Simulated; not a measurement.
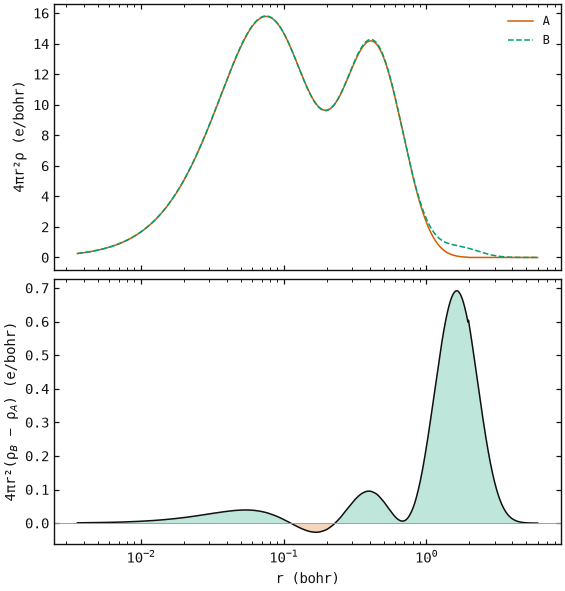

Two charge states of silicon were computed: Si³⁺ in [Ne] 3s1 (high spin); Si⁴⁺ in [Ne]. Computed with the in-house radial solver: non-relativistic Kohn-Sham, r2SCAN, spin-polarised, spherical densities, point nucleus.

The plot shows both radial densities and the radial density of run B less that of run A; on the logarithmic r axis, areas aren't charges.

> Which run is A and which is B? Where does the charge move?

A is Si⁴⁺ in [Ne]; B is Si³⁺ in [Ne] 3s1 (high spin). B holds 1.0 electrons more than A where the difference is positive (most at r = 1.6 bohr) and hardly less anywhere, a net change of +1. The energy of B less that of A is −45.0 eV.

Of two timed runs behind this, the shorter took 0.11 s of wall time and the longer 0.13 s, on one thread (processor not recorded).
